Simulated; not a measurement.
**Wannier-function calculation of SiTe₂**

- system: SiTe₂ (P-3m1, 3 atoms in the cell)
- method: DFT, PBE, plane waves, PAW, no spin polarisation

The structure was built on a prototype by a generator. The geometry comes from this level: r2scan-rvv10. It belongs to a series of runs on one base structure; here: no frozen window.

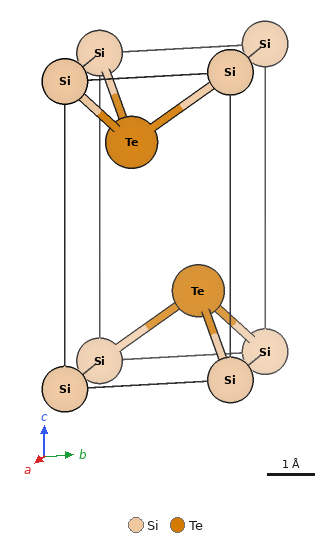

Figure 1. The structure (ball-and-stick view of the cell of the calculation, seen slightly off an axis).

## Input file
```yaml
crystal:
  lattice:
    - [3.7828591168, 0.0, 0.0]
    - [-1.8914295584, 3.276052094, 0.0]
    - [0.0, 0.0, 6.7589748434]
  atoms:
    - { symbol: Si, position: [0.0, 0.0, 0.0] }
    - { symbol: Te, position: [0.3333333333, 0.6666666667, 0.2384782037] }
    - { symbol: Te, position: [0.6666666667, 0.3333333333, 0.7615217963] }
kpoints:
  mp_grid: { grid: [6, 6, 4] }
  band_path:
    path:
      - [[0.0, 0.0, 0.0], [0.5, 1.521375170524e-17, -4.053356793631e-18], [0.3333333333333, 0.3333333333333, -4.053356793649e-18], [0.0, 0.0, 0.0], [-8.268875143752e-35, -1.89763589974e-35, 0.5], [0.5, 1.521375170523e-17, 0.5], [0.3333333333333, 0.3333333333333, 0.5], [-8.268875143752e-35, -1.89763589974e-35, 0.5]]
      - [[0.5, 1.521375170523e-17, 0.5], [0.5, 1.521375170524e-17, -4.053356793631e-18]]
      - [[0.3333333333333, 0.3333333333333, 0.5], [0.3333333333333, 0.3333333333333, -4.053356793649e-18]]
    npoints: 10
hamiltonian:
  xc: pbe
scf:
  occupations: { method: fermi_dirac, width: 0.02 }
  n_extra_bands: 7
output:
  forces: false
  stress: false
  eigenvalues: true
  wannier:
    kmesh: [6, 6, 4]
    projections: [{ species: Si, l: s, shell: 3 }, { species: Te, l: p, shell: 5 }]
    minimise: true
    write_hr: true
    conv_tol: 1.0e-08
    max_iter: 1000
    disentanglement: { window: [-3.54, 22.2] }
```

## File wannier.win
```
! dft wannier90 interface
! projections by site (counted from 0) and shell: 0 3S, 1 5P, 2 5P
! states of the run's bands (counted from 1): 1-37
num_bands = 37
num_wann  = 7
num_iter  = 2000
conv_tol = 1e-8
conv_window = 5
dis_win_min = -3.54
dis_win_max = 22.2
dis_num_iter = 10000
guiding_centres = true
write_hr = true

begin unit_cell_cart
Ang
       3.7828591167501373                      0.0                      0.0
      -1.8914295583750687       3.2760520940431825                      0.0
                      0.0                      0.0             6.7589748434
end unit_cell_cart

begin atoms_frac
Si                       0.0                      0.0                      0.0
Te        0.3333333333333333       0.6666666666666666             0.2384782037
Te        0.6666666666666666       0.3333333333333333             0.7615217963
end atoms_frac

mp_grid = 6 6 4
```

Launch command:
```bash
dft run input.yaml --threads 4 --pin off --max-ram 3686MiB --backend cpu --events-out ev --progress --plain --runs-dir out
```

## Log
```
scf.n_extra_bands = 7 over 18 filled bands (N_el = 36.0): the run solves 25 bands
Engine: dft, aarch64-unknown-linux-gnu
Pseudopotentials: kind: paw
Pseudopotential: Si, paw, valence charge 4, recommended cutoff 420 eV (normal), Si.paw
Pseudopotential: Te, paw, valence charge 16, recommended cutoff 420 eV (normal), Te.paw
Functional definition: PBE
  parameter kappa = 0.804
  parameter beta = 0.06672455060314922
  exchange = pbe_x(kappa = kappa, mu = beta*pi^2/3)
  correlation = pbe_c(beta = beta)
Crystal: 3 atoms, lattice volume = 83.763 Å³
Basis set: ecut = 420 eV, 1619 PW (Γ)
Bands: 25, of which v1, the nominal top of the filled ones, is band 18 counted from 1 (17 counted from 0)
Symmetry: 12 space group operations
Space group: P-3m1 (ITA 164), of the structure as read, at distance tolerance 4.4e-5 Å
k-points: 24 of 144
Non-local potential: Si, projectors of the file, l = 0: 2, l = 1: 2, l = 2: 2
Non-local potential: Te, projectors of the file, l = 0: 2, l = 1: 2, l = 2: 2, l = 3: 2
PAW form: soft (Blöchl's): semilocal exchange-correlation on the pseudo side does not see the compensation charge
PAW one-centre angular grid: Si, 110 points (default); XC on 64 Gauss nodes
PAW one-centre angular grid: Te, 590 points (default); XC on 64 Gauss nodes
Initial density: superposition of atomic densities (neutral atoms: chi_scale 0, normalization atom), corrected by the library's trained network
Initial wavefunctions: pseudopotential atomic-orbital guess
Functional: x = pbe(κ = 0.804, μ = 0.2195149727645171), c = pbe(β = 0.06672455060314922)
SCF iter   1: F=—  HF=-14595.571304 eV  |F-HF|=—  |Δ(HF+E_count)|=         —  Δρ=2.05e-3  dr2=4.58e-3  ethr=1.77e-3  ⟨swp⟩=7.2  Hψ=3174  notcnv=0  defer=1
preconditioner: auto → LDOS  [metal: Δε(μ)=0.046 eV  Ē_g=10.044 eV  σ=0.020 eV  W_gap=0.42  n_scr=22 (ndim 8)  ℏωp=16.2 eV  f_vac=0.023  D(μ)=2.90/eV (n_scr^D=22)  β→1.0]
SCF iter   2: F=—  HF=-14595.570847 eV  |F-HF|=—  |Δ(HF+E_count)|=   4.57e-4  Δρ=7.77e-4  dr2=7.91e-4  ethr=1.27e-5  ⟨swp⟩=2.1  Hψ=1349  notcnv=0  defer=45
SCF iter   3: F=—  HF=-14595.570750 eV  |F-HF|=—  |Δ(HF+E_count)|=   9.69e-5  Δρ=4.50e-4  dr2=1.47e-4  ethr=2.20e-6  ⟨swp⟩=2.0  Hψ=1110  notcnv=0  defer=45
SCF iter   4: F=—  HF=-14595.570671 eV  |F-HF|=—  |Δ(HF+E_count)|=   7.89e-5  Δρ=9.46e-5  dr2=7.91e-6  ethr=4.08e-7  ⟨swp⟩=2.0  Hψ=990  notcnv=0  defer=45
SCF iter   5: F=—  HF=-14595.570673 eV  |F-HF|=—  |Δ(HF+E_count)|=   2.01e-6  Δρ=3.97e-5  dr2=1.73e-6  ethr=2.20e-8  ⟨swp⟩=2.0  Hψ=990  notcnv=0  defer=45
SCF iter   6: F=-14595.570673 eV  HF=-14595.570673 eV  |F-HF|=5.15e-8  |Δ(HF+E_count)|=   1.98e-7  Δρ=8.24e-6  dr2=4.90e-8  ethr=2.78e-10  ⟨swp⟩=6.0  Hψ=2496  notcnv=0
SCF 1 converged in 6 iterations: F = -14595.570673 eV  dr2 = 4.90e-8
  greatest PAW one-centre occupation: 0.998 electrons in one spin orbital (limit 2), on the Te atom at site 2 (counted from 0), in its partial waves of l = 2
```

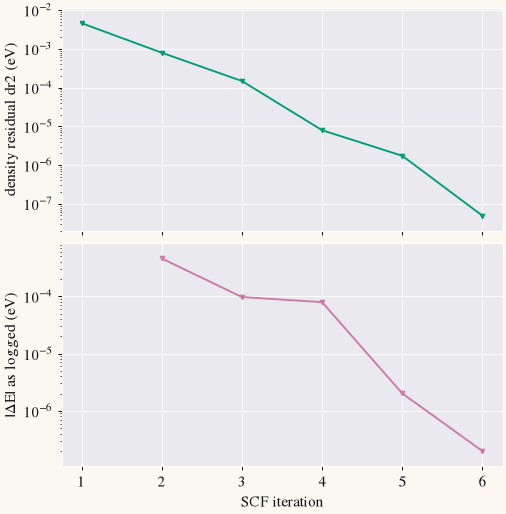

Figure 2. Convergence of the self-consistent field: density residual dr2 and size of the energy change against the SCF iteration. The residual falls at every step.

```
NSCF: frozen V_eff on 93 k-points
NSCF: frozen V_eff on 27 k-points
the Wannier pass solved 27 of the 144 points of its mesh, and has the states at the others by symmetry: states obtained by the crystal's operations at points that were solved too leave a residual of 2.56e-13 eV (read by the count's bands and the next), within 1.11e-5 eV
NSCF: frozen V_eff on 27 k-points
the Wannier pass solved 27 of the 144 points of its mesh, and has the states at the others by symmetry: states obtained by the crystal's operations at points that were solved too leave a residual of 2.90e-13 eV (read by the count's bands and the next), within 1.11e-5 eV
NSCF: frozen V_eff on 27 k-points
the Wannier pass solved 27 of the 144 points of its mesh, and has the states at the others by symmetry: states obtained by the crystal's operations at points that were solved too leave a residual of 3.61e-13 eV (read by the count's bands and the next), within 1.11e-5 eV
SCF converged after 6 iterations
Free energy (F): -14595.570673 eV
Harris-Foulkes:  -14595.570673 eV  (|F-HF|=5.15e-8)
Internal energy: -14595.567087 eV  (E = F + TS)
E sigma→0 (E₀):  -14595.568880 eV
Entropy (-TS):   -0.003586 eV (-1.195 meV/atom)
Fermi energy:    8.579674 eV
--- Per-component energies (eV) ---
  E_band       = -511.019624
  E_kinetic    = 402.200444
  E_local      = -2676.266901  (includes V_loc(G=0)·N_el)
  E_nonlocal   = -595.731796
  E_hartree    = 1688.264237
  E_xc         = -304.033406
  E_vxc        = -255.435517  (∫ρ·V_xc dr)
  E_paw        = -9837.166403  (= ΣΔE_a)
  E_vpaw       = -762.315903  (= ΣTr[D̂ρ^β])
  E_aug_tail   = -0.000379  (compensation charges beyond the density's cutoff)
  E_ewald      = -3272.832883
  E_smearing   = -0.003586  (= −TS)
  E_closure    = -0.000000  (closes the sum)
  Σ components = -14595.570673   (vs F -14595.570673, Δ=0.00e0)
--- Band table (eV; the first three rows and the last of 24) ---
  k-point 0: bands = ["-28.1653", "-28.1653", "-28.1649", "-28.1649", "-28.1184", "-28.1184", "-28.1154", "-28.1154", "-28.1052", "-28.1032", "-4.9919", "-2.9538", "1.8713", "7.7878", "7.9197", "7.9197", "8.4341", "8.4341", "9.5211", "11.7486", "11.8836", "11.8836", "13.6759", "15.2534", "15.2534"]
  k-point 1: bands = ["-28.1653", "-28.1653", "-28.1649", "-28.1649", "-28.1182", "-28.1182", "-28.1157", "-28.1157", "-28.1049", "-28.1035", "-4.9354", "-3.1149", "2.3233", "6.6678", "7.9007", "7.9007", "8.4847", "8.4847", "10.1123", "11.6353", "11.7665", "11.7665", "14.5634", "15.1430", "15.1430"]
  k-point 2: bands = ["-28.1653", "-28.1653", "-28.1650", "-28.1650", "-28.1178", "-28.1178", "-28.1161", "-28.1161", "-28.1046", "-28.1039", "-4.8713", "-3.2747", "2.9195", "5.6876", "7.8843", "7.8843", "8.5341", "8.5341", "10.4245", "11.5470", "11.6538", "11.6538", "15.0450", "15.0450", "15.4223"]
  k-point 23: bands = ["-28.1609", "-28.1603", "-28.1598", "-28.1598", "-28.1211", "-28.1195", "-28.1195", "-28.1177", "-28.0989", "-28.0989", "-2.1054", "-2.1054", "0.3705", "3.7870", "3.7870", "4.0506", "7.5861", "7.5861", "9.6601", "11.8070", "11.8070", "12.2947", "15.7026", "15.7026", "16.3418"]
Wannier search: line search 1 of at most 1000: gauge-dependent spread (as the search counts it) 1.7623162 Å², largest recent change 8.0e-1 Å² and fall left 1.2e-3 Å² against conv_tol 1.0e-8 Å², 0 stops escaped
```

## File wannier.spreads.toml
```
omega_i_ang2 = 12.059412430046322
omega_d_ang2 = 0.01809833048381047
omega_od_ang2 = 0.8947392857789295
omega_total_ang2 = 12.972250046309062
least_projectability = 0.29576892451610814
b_vectors_match_mmn = true
n_iter = 31
converged = true
rejected_fitted_steps = 1
dis_converged = true
dis_n_iter = 862
dis_n_moved = 0

[[wannier]]
r = [-0.3704703509316055, 1.970143567645351, 1.8465744746942299]
spread = 1.7710383136257963

[[wannier]]
r = [-0.0000000011599565158856665, 2.6118170428077696, 1.8465744721936428]
spread = 1.7710383156800962

[[wannier]]
r = [1.8914295557040135, 0.664235050286569, 4.912400370949106]
spread = 1.7710383162265515

[[wannier]]
r = [0.3704703520543144, 1.970143577170359, 1.8465744706893237]
spread = 1.7710383162786725

[[wannier]]
r = [2.2618999083523894, 1.3059085228394596, 4.912400372081913]
spread = 1.77103831727851

[[wannier]]
r = [1.5209592106784788, 1.305908521227186, 4.912400375864097]
spread = 1.7710383200818107

[[wannier]]
r = [0.000000005534135012811876, -0.000000012786870891420733, -0.000000570675912969397]
spread = 2.346020147137169

[[curvature_check]]
after_line_search = 14
omega_tilde_before_ang2 = 1.1426023745790048
krylov_steps = 28
lowest_ritz_value_ang2 = -0.6182800053670837
residual_ang2 = 5.3951937374947085e-17
settled = true
first_negative_step = 3
curvature_along_ang2 = -0.6182545936055139
angle_rad = 0.6417264698170907
omega_tilde_after_ang2 = 1.0019193487010596
outcome = "escaped"

[[curvature_check]]
after_line_search = 31
omega_tilde_before_ang2 = 0.91283761626274
krylov_steps = 20
lowest_ritz_value_ang2 = 0.05629768810489409
residual_ang2 = 1.4530551924204242e-10
settled = true
outcome = "no-negative-curvature"
```

## Summary

| quantity | value |
| --- | --- |
| outcome | converged |
| space group (tolerance 0.01 Å) | P-3m1 (164) |
| electrons treated | 36 |
| free energy | −14595.5707 eV |
| total spread of the Wannier functions | 12.972 Å² |
| Fermi energy | 8.580 eV |
| band gap | none (metallic) |
| hardware | 4 threads of Arm Neoverse V1, 24 GiB of memory available, shared host |
| wall time | 9.7 s (CPU time 35 s) |
| peak memory | 0.46 GiB |

Settings chosen away from the usual ones: no frozen window. Warnings of the run: the eigensolver left some states unconverged.
